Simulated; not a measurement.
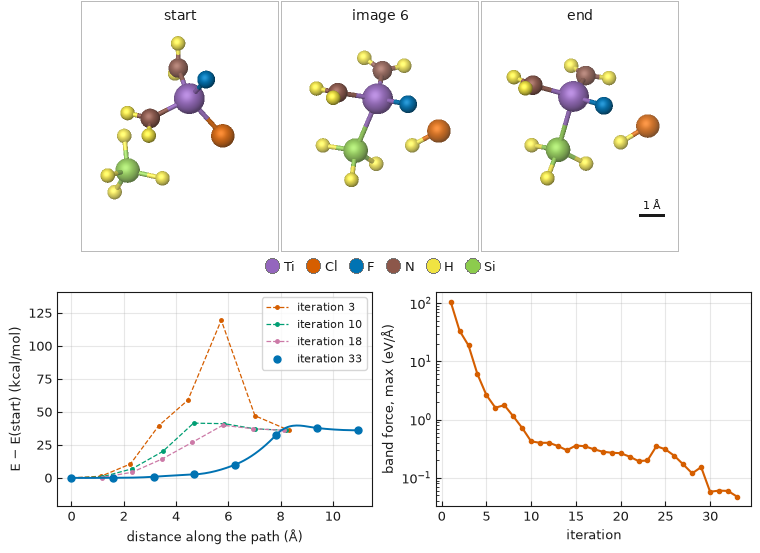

NEB run on TiSiN2H8ClF, made up at the start of TiN$_{2}$H$_{4}$ClF and SiH$_{4}$. Images are numbered from 0 (start) to 7 (end). The plot follows the band through its iterations. Style: ball-and-stick. Shown from a free direction.

Method: RKS PBE/def2-SVP. Settings: 6 movable images; no climbing image; force threshold 0.05 eV/Å; iteration limit 60; starting path through a guess of the saddle point.

Judge this run.

Answer. The run is converged, with reservations. The band converged in 33 iterations. The largest component of the band force went from 110 to 0.048 eV/Å. No image climbed, so unless symmetry puts the highest image on the saddle point, the true maximum along this path can be higher. The first iteration put the highest image at 568.7 kcal/mol. Forward barrier 37.8 kcal/mol, backward barrier 1.7 kcal/mol, with image 6 at the top; the reaction energy is +36.1 kcal/mol.

Limits of the set-up: the start holds two separate molecules, 2.8 Å apart at their closest, whose relative position is a soft coordinate and is computed without a dispersion correction.

Time and hardware: the PBE/def2-SVP path search behind this (14 atoms in its input) took 6.3 min of wall time on 4 threads of Intel Xeon Platinum 8488C (Sapphire Rapids), with a peak memory of 0.26 GiB. The host was shared with other jobs. The program was a development build.
